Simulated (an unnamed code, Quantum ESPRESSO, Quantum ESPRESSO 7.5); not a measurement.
# Ballistic transmission: Ge chain with one bond drawn out by 2.0 Å

How well does the junction conduct in the ballistic limit? It is: Ge chain with one bond drawn out by 2.0 Å.

Main program and level: Quantum ESPRESSO 7.5; plane-wave DFT, PBE, GBRV ultrasoft pseudopotentials (cross-check by the unnamed code with PAW datasets).

### 1. The starting structure

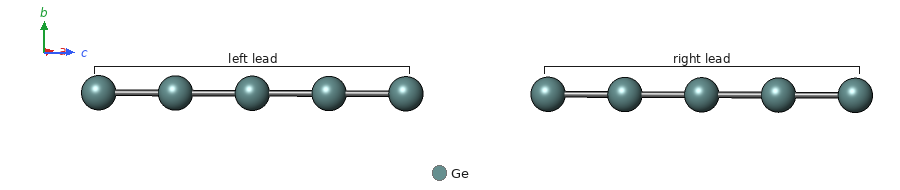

Start, viewed from the side, with the c axis across the page; germanium teal.

The cell holds 10 atoms: 10 Ge. Cell: a = 7.500 Å, b = 7.500 Å, c = 25.500 Å, α = 90.0°, β = 90.0°, γ = 90.0°. Regions: left lead, 5 atoms (5 Ge); right lead, 5 atoms (5 Ge). Vacuum lies along a and b. The structure is stacked along c, and the current runs across the ab planes.

### 2. Ground state

One periodic cell holds a stretch of lead, the junction and more lead; the atoms stay as built.

scf.in

```
&control
  prefix = 'scf'
  outdir = './out'
  pseudo_dir = './pseudo'
  calculation = 'scf'
  tprnfor = .true.
/
&system
  ibrav = 0
  nat = 10
  ntyp = 1
  ecutwfc = 34
  ecutrho = 170
  occupations = 'smearing'
  smearing = 'mv'
  degauss = 0.01
/
&electrons
  conv_thr = 1e-07
  mixing_beta = 0.25
  electron_maxstep = 120
  mixing_mode = 'local-TF'
/
ATOMIC_SPECIES
  Ge  72.6300  ge_pbe_v1.4.uspp.F.UPF
CELL_PARAMETERS angstrom
  7.50000000000000 0.00000000000000 0.00000000000000
  0.00000000000000 7.50000000000000 0.00000000000000
  0.00000000000000 0.00000000000000 25.50000000000000
ATOMIC_POSITIONS crystal
  Ge  0.500000000000 0.500000000000 0.000000000000
  Ge  0.500000000000 0.500000000000 0.092156862745
  Ge  0.500000000000 0.500000000000 0.184313725490
  Ge  0.500000000000 0.500000000000 0.276470588235
  Ge  0.500000000000 0.500000000000 0.368627450980
  Ge  0.500000000000 0.500000000000 0.539215686275
  Ge  0.500000000000 0.500000000000 0.631372549020
  Ge  0.500000000000 0.500000000000 0.723529411765
  Ge  0.500000000000 0.500000000000 0.815686274510
  Ge  0.500000000000 0.500000000000 0.907843137255
K_POINTS automatic
  1 1 3 0 0 0
```

Started as:

```
OMP_NUM_THREADS=1 mpirun -n 2 pw.x -nk 1 -in scf.in > scf.out
```

The log of the run:

```text
Program PWSCF v.7.5 starts
[citation notice left out]

     Parallel version (MPI & OpenMP), running on       2 processor cores
     Number of MPI processes:                 2
     Threads/MPI process:                     1

     MPI processes distributed on     1 nodes
[...]
Current dimensions of program PWSCF are:
     Max number of different atomic species (ntypx) = 10
     Max number of k-points (npk) =  40000
     Max angular momentum in pseudopotentials (lmaxx) =  4
     Message from routine setup:
     using ibrav=0 with symmetry is DISCOURAGED, use correct ibrav instead

     R & G space division:  proc/nbgrp/npool/nimage =       2
     Subspace diagonalization in iterative solution of the eigenvalue problem:
     a serial algorithm will be used

     Parallelization info
     --------------------
     sticks:   dense  smooth     PW     G-vecs:    dense   smooth      PW
     Min        1354    1088    276               181176   129572   16576
     Max        1355    1089    277               181195   129583   16587
     Sum        2709    2177    553               362371   259155   33163

     Using Slab Decomposition

     bravais-lattice index     =            0
     lattice parameter (alat)  =      14.1729  a.u.
     unit-cell volume          =    9679.6423 (a.u.)^3
     number of atoms/cell      =           10
     number of atomic types    =            1
     number of electrons       =       140.00
     number of Kohn-Sham states=           84
     kinetic-energy cutoff     =      34.0000  Ry
     charge density cutoff     =     170.0000  Ry
     scf convergence threshold =      1.0E-07
     mixing beta               =       0.2500
     number of iterations used =            8  local-TF  mixing
     Exchange-correlation=  SLA  PW   PBX  PBC
                           (   1   4   3   4   0   0   0)

     celldm(1)=  14.172946  celldm(2)=   0.000000  celldm(3)=   0.000000
     celldm(4)=   0.000000  celldm(5)=   0.000000  celldm(6)=   0.000000

     crystal axes: (cart. coord. in units of alat)
               a(1) = (   1.000000   0.000000   0.000000 )
               a(2) = (   0.000000   1.000000   0.000000 )
               a(3) = (   0.000000   0.000000   3.400000 )

     reciprocal axes: (cart. coord. in units 2 pi/alat)
               b(1) = (  1.000000  0.000000  0.000000 )
               b(2) = (  0.000000  1.000000  0.000000 )
               b(3) = (  0.000000  0.000000  0.294118 )

     PseudoPot. # 1 for Ge read from file:
     ./pseudo/ge_pbe_v1.4.uspp.F.UPF
     Pseudo is Ultrasoft + core correction, Zval = 14.0
     Generated by new atomic code, or converted to UPF format
     Using radial grid of  873 points,  6 beta functions with:
                l(1) =   0
                l(2) =   0
                l(3) =   1
                l(4) =   1
                l(5) =   2
                l(6) =   2
     Q(r) pseudized with  8 coefficients,  rinner =    1.400   1.400   1.400
                                                       1.400   1.400

     atomic species   valence    mass     pseudopotential
     Ge               14.00    72.63000     Ge( 1.00)

      8 Sym. Ops. (no inversion) found

   Cartesian axes

     site n.     atom                  positions (alat units)
         1        Ge     tau(   1) = (   0.5000000   0.5000000   0.0000000  )
         2        Ge     tau(   2) = (   0.5000000   0.5000000   0.3133333  )
         3        Ge     tau(   3) = (   0.5000000   0.5000000   0.6266667  )
         4        Ge     tau(   4) = (   0.5000000   0.5000000   0.9400000  )
         5        Ge     tau(   5) = (   0.5000000   0.5000000   1.2533333  )
         6        Ge     tau(   6) = (   0.5000000   0.5000000   1.8333333  )
         7        Ge     tau(   7) = (   0.5000000   0.5000000   2.1466667  )
         8        Ge     tau(   8) = (   0.5000000   0.5000000   2.4600000  )
         9        Ge     tau(   9) = (   0.5000000   0.5000000   2.7733333  )
        10        Ge     tau(  10) = (   0.5000000   0.5000000   3.0866667  )

     number of k points=     2  Marzari-Vanderbilt smearing, width (Ry)=  0.0100
                       cart. coord. in units 2pi/alat
        k(    1) = (   0.0000000   0.0000000   0.0000000), wk =   0.6666667
        k(    2) = (   0.0000000   0.0000000   0.0980392), wk =   1.3333333

     Dense  grid:   362371 G-vectors     FFT dimensions: (  60,  60, 200)

     Smooth grid:   259155 G-vectors     FFT dimensions: (  54,  54, 180)

     Estimated max dynamical RAM per process >     800.61 MB

     Estimated total dynamical RAM >       1.56 GB

     Check: negative core charge=   -0.000002

     Initial potential from superposition of free atoms

     starting charge     139.9913, renormalised to     140.0000

     negative rho (up, down):  2.527E-06 0.000E+00
     Starting wfcs are   90 randomized atomic wfcs

     total cpu time spent up to now is        3.7 secs

     per-process dynamical memory:   209.5 Mb

     Self-consistent Calculation

     iteration #  1     ecut=    34.00 Ry     beta= 0.25
     Davidson diagonalization with overlap
     ethr =  1.00E-02,  avg # of iterations =  2.0

     Threshold (ethr) on eigenvalues was too large:
     Diagonalizing with lowered threshold

     Davidson diagonalization with overlap
     ethr =  3.41E-04,  avg # of iterations =  1.5

     total cpu time spent up to now is       20.3 secs

     total energy              =   -2135.34694816 Ry
     estimated scf accuracy    <       0.49225837 Ry

     iteration #  2     ecut=    34.00 Ry     beta= 0.25
[...]
total energy              =   -2135.28083827 Ry
     estimated scf accuracy    <       0.29558594 Ry

     iteration #  3     ecut=    34.00 Ry     beta= 0.25
[...]
total energy              =   -2135.30175770 Ry
     estimated scf accuracy    <       0.03509061 Ry

     iteration #  4     ecut=    34.00 Ry     beta= 0.25
[...]
total energy              =   -2135.30072134 Ry
     estimated scf accuracy    <       0.16784872 Ry

     iteration #  5     ecut=    34.00 Ry     beta= 0.25
[...]
total energy              =   -2135.29739987 Ry
     estimated scf accuracy    <       0.06731125 Ry

     iteration #  6     ecut=    34.00 Ry     beta= 0.25
[...]
negative rho (up, down):  1.373E-06 0.000E+00

[...]
total energy              =   -2135.29730058 Ry
     estimated scf accuracy    <       0.01211041 Ry

     iteration #  7     ecut=    34.00 Ry     beta= 0.25
[...]
Minimization algorithm failed to find Fermi energy: reverting to bisection
     Possible cause: smearing is larger than the electronic band-gap.

     negative rho (up, down):  2.695E-04 0.000E+00

[...]
total energy              =   -2135.29807022 Ry
     estimated scf accuracy    <       0.00072485 Ry

     iteration #  8     ecut=    34.00 Ry     beta= 0.25
[...]
c_bands:  2 eigenvalues not converged
[...]
Minimization algorithm failed to find Fermi energy: reverting to bisection
     Possible cause: smearing is larger than the electronic band-gap.

     negative rho (up, down):  6.698E-05 0.000E+00

[...]
total energy              =   -2135.29812616 Ry
     estimated scf accuracy    <       0.00053825 Ry

     iteration #  9     ecut=    34.00 Ry     beta= 0.25
[...]
Minimization algorithm failed to find Fermi energy: reverting to bisection
     Possible cause: smearing is larger than the electronic band-gap.

     negative rho (up, down):  1.094E-04 0.000E+00

[...]
total energy              =   -2135.29818405 Ry
     estimated scf accuracy    <       0.00004635 Ry

     iteration # 10     ecut=    34.00 Ry     beta= 0.25
[...]
negative rho (up, down):  2.702E-04 0.000E+00

[...]
total energy              =   -2135.29818733 Ry
     estimated scf accuracy    <       0.00001830 Ry

     iteration # 11     ecut=    34.00 Ry     beta= 0.25
[...]
negative rho (up, down):  1.415E-04 0.000E+00

[...]
total energy              =   -2135.29819054 Ry
     estimated scf accuracy    <       0.00000624 Ry

     iteration # 12     ecut=    34.00 Ry     beta= 0.25
[...]
negative rho (up, down):  1.156E-04 0.000E+00

[...]
total energy              =   -2135.29819094 Ry
     estimated scf accuracy    <       0.00000152 Ry

     iteration # 13     ecut=    34.00 Ry     beta= 0.25
[...]
negative rho (up, down):  1.267E-04 0.000E+00

[...]
total energy              =   -2135.29819125 Ry
     estimated scf accuracy    <       0.00000043 Ry

     iteration # 14     ecut=    34.00 Ry     beta= 0.25
[...]
negative rho (up, down):  1.230E-04 0.000E+00

[...]
total energy              =   -2135.29819129 Ry
     estimated scf accuracy    <       0.00000017 Ry

     iteration # 15     ecut=    34.00 Ry     beta= 0.25
[...]
negative rho (up, down):  1.274E-04 0.000E+00

[...]
End of self-consistent calculation

          k = 0.0000 0.0000 0.0000 ( 32393 PWs)   bands (ev):

   -27.5796 -27.5489 -27.5033 -27.4679 -27.4362 -27.4273 -27.4273 -27.4271
   -27.4271 -27.4243 -27.4241 -27.4241 -27.4240 -27.3760 -27.3760 -27.3747
   -27.3747 -27.3620 -27.3620 -27.3618 -27.3618 -27.3061 -27.3061 -27.2562
   -27.1967 -27.1967 -27.1899 -27.1898 -27.1744 -27.1741 -27.0569 -27.0569
   -27.0468 -27.0466 -27.0466 -27.0464 -27.0458 -27.0425 -27.0425 -26.9732
   -26.8595 -26.8595 -26.8593 -26.8593 -26.8515 -26.8515 -26.8514 -26.8513
   -26.8458 -26.8438 -12.6351 -12.4425 -12.1362 -11.6752 -11.2541 -10.5654
    -9.7714  -8.7791  -7.7567  -6.4190  -5.4259  -3.8095  -3.8095  -3.7570
    -3.6205  -3.6205  -3.3271  -3.3271  -2.8746  -2.8746  -2.5517  -2.4938
    -2.4938  -1.7819  -1.7819  -1.0864  -1.0864  -0.5627  -0.1787  -0.1787
     0.3993   0.5063   0.5063   0.7565

          k = 0.0000 0.0000 0.0980 ( 32410 PWs)   bands (ev):

   -27.5793 -27.5486 -27.5026 -27.4683 -27.4360 -27.4274 -27.4274 -27.4271
   -27.4271 -27.4244 -27.4241 -27.4241 -27.4241 -27.3761 -27.3761 -27.3747
   -27.3747 -27.3621 -27.3620 -27.3619 -27.3618 -27.3061 -27.3061 -27.2563
   -27.1968 -27.1968 -27.1898 -27.1897 -27.1745 -27.1742 -27.0570 -27.0570
   -27.0468 -27.0467 -27.0467 -27.0464 -27.0458 -27.0425 -27.0425 -26.9732
   -26.8595 -26.8595 -26.8594 -26.8594 -26.8516 -26.8515 -26.8515 -26.8512
   -26.8457 -26.8441 -12.6347 -12.4442 -12.1320 -11.6856 -11.2381 -10.5853
    -9.7442  -8.8185  -7.6990  -6.5167  -5.2929  -3.9350  -3.8078  -3.8078
    -3.6276  -3.6276  -3.3101  -3.3101  -2.9104  -2.9104  -2.4452  -2.4452
    -2.3084  -1.8366  -1.8366  -1.0165  -1.0165  -0.9210  -0.2690  -0.2690
     0.5988   0.5988   0.6908   0.7885

     the Fermi energy is    -2.7707 ev

!    total energy              =   -2135.29819114 Ry
     estimated scf accuracy    <          6.6E-09 Ry
     smearing contrib. (-TS)   =       0.00332987 Ry
     internal energy E=F+TS    =   -2135.30152101 Ry

     The total energy is F=E-TS. E is the sum of the following terms:
     one-electron contribution =   -2804.55897701 Ry
     hartree contribution      =    1476.06419774 Ry
     xc contribution           =    -581.15228847 Ry
     ewald contribution        =    -225.65445327 Ry

     convergence has been achieved in  15 iterations

     negative rho (up, down):  1.274E-04 0.000E+00

     Forces acting on atoms (cartesian axes, Ry/au):

     atom    1 type  1   force =     0.00000000    0.00000000    0.03043810
     atom    2 type  1   force =     0.00000000    0.00000000    0.00402053
     atom    3 type  1   force =     0.00000000    0.00000000    0.01220580
     atom    4 type  1   force =     0.00000000    0.00000000    0.01280374
     atom    5 type  1   force =     0.00000000    0.00000000   -0.03418587
     atom    6 type  1   force =     0.00000000    0.00000000    0.03416585
     atom    7 type  1   force =     0.00000000    0.00000000   -0.01281399
     atom    8 type  1   force =     0.00000000    0.00000000   -0.01219807
     atom    9 type  1   force =     0.00000000    0.00000000   -0.00401084
     atom   10 type  1   force =     0.00000000    0.00000000   -0.03042527

     Total force =     0.069615     Total SCF correction =     0.000195

[...]
=------------------------------------------------------------------------------=
   JOB DONE.
=------------------------------------------------------------------------------=
```

Run time: 2.4 min. Hardware: 2 MPI ranks of Arm Neoverse V1, shared host; peak memory 1.6 GiB; 4.8 min of CPU time.

Read from the output:

* free energy: -29052.2119 eV
* Fermi energy: -2.771 eV

The program's own clock; routines nest. Time by routine:

```tsv
routine	wall time (s)	calls
PWSCF	144.5	1
electrons	138.7	1
c_bands	87.88	16
cegterg	86.14	32
h_psi	57.31	147
fftw	49.65	14474
vloc_psi	42.99	147
sum_band	25.13	16
mix_rho	13.26	16
newd	10.88	16
calbec	10.71	187
ffts	8.5	1754
h_psi:calbec	6.89	147
add_vuspsi	6.81	147
```

The run needed 15 iterations to bring the estimated error under 1e-07 Ry; the largest force on any atom, held or free, is 0.88 eV/Å.

(Continued in part 2 of 4.)

[Logs are printed without paths, hosts, clocks, repeated set-up lines and the standing remarks that a program may print on its own settings, such as how far it seeks lower states.]

[Hosts, paths, dates, database ids (printed as entryN), source tags and the programs' standing remarks are cut or masked in the printed files.]

[Maps of the electrostatic potential energy from the unnamed code leave out the sawtooth potential of an applied field or a dipole correction, so their vacuum need not be flat; planar profiles and work functions include it.]
